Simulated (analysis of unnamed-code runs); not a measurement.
# Aligning the potential for Ca_Ga in GaN, charge −1

Ca on a Ga site in GaN (F4̄3m), in a supercell of 54 atoms by PBEsol in Quantum ESPRESSO. The plot shows how the electrostatic potential at each atom differs from that in the perfect host once the defect carries the charge −1, beside the potential of a point charge in the host's dielectric, repeated with the cell.

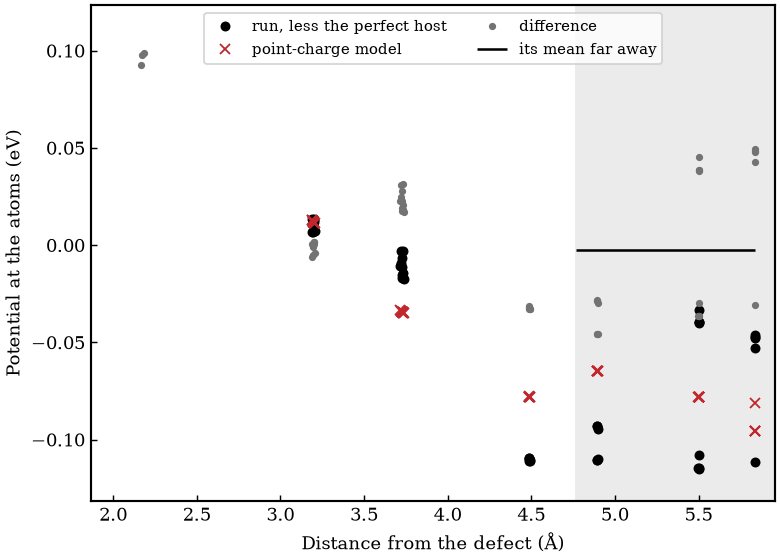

Near the defect the model needn't fit, since the charge is spread out and the atoms there have moved; far away the two should differ by a constant alone. The shaded range begins at 4.8 Å, the radius of the largest sphere that fits into the cell around the defect. Over the 19 atoms there the difference averages −0.002 eV, with a spread of 0.040 eV. The correction to the formation energy is the model's energy plus the charge times that shift: 0.23 + (−1) × (0.00) = 0.23 eV. The marks of four atoms near the defect lie partly outside the plot.

Unless a measurement is named, the values are calculated.

Wall times in the study that this comes from, which may hold more runs than are used here (Quantum ESPRESSO's pw.x and pp.x, CaGa26N27, 54 atoms), all on 4 MPI ranks of Arm Neoverse V2, shared host:

| run | level | charge | k-mesh | cutoff | wall time |
| --- | --- | --- | --- | --- | --- |
| relaxation of atoms and post-processing | PBEsol | -1 | – | 367.4 eV | 8.4 min |
| relaxation of atoms and post-processing | PBEsol, spin-polarised | 0 | – | 367.4 eV | 26 min |
| relaxation of atoms and post-processing | PBEsol | -1 | – | 544.2 eV | 4.7 min |
| SCF and post-processing | PBEsol | -1 | 2×2×2 | 544.2 eV | 8.2 min |
| relaxation of atoms and post-processing | PBEsol, spin-polarised | 0 | – | 544.2 eV | 8.3 min |
| SCF and post-processing | PBEsol, spin-polarised | 0 | 2×2×2 | 544.2 eV | 21 min |
